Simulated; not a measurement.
```sh
dft run in.yaml --threads 2 --pin off --events-out ev --progress --plain --max-ram 4352MiB
```

```yaml
crystal:
  periodic: [false, false, false]
  atoms:
    - {symbol: B, position_ang: [-2.015886, -1.478373, -0.350066]}
    - {symbol: C, position_ang: [-3.180137, -2.332636, -0.555824]}
    - {symbol: C, position_ang: [-0.865664, -0.634165, -0.145643]}
    - {symbol: C, position_ang: [0.107210, 0.080460, 0.031141]}
    - {symbol: C, position_ang: [1.255479, 0.922389, 0.229211]}
    - {symbol: H, position_ang: [0.973318, 1.889390, 0.653324]}
    - {symbol: H, position_ang: [1.994522, 0.444297, 0.877132]}
    - {symbol: H, position_ang: [1.731140, 1.108650, -0.739272]}
basis:
  gaussian: {orbitals: def2-TZVPP}
hamiltonian: {xc: {name: B3LYP}, dispersion: d4}
```

Describe the molecule in this file.

It has 8 atoms: 4 carbon, 3 hydrogen and 1 boron (C4H3B). Coordination: 1 B linear; 2 C linear; 1 C tetrahedral.

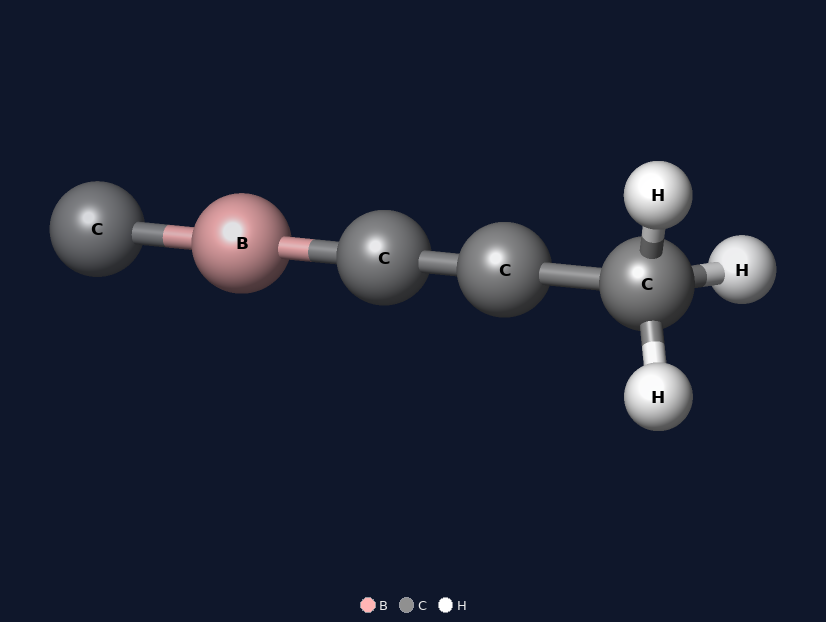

Cost: the B3LYP-D4/def2-TZVPP run behind this (8 atoms in its input) needed 40 s of wall time on 2 threads of Arm Neoverse V1. The host was shared with other jobs. The program was a development build.
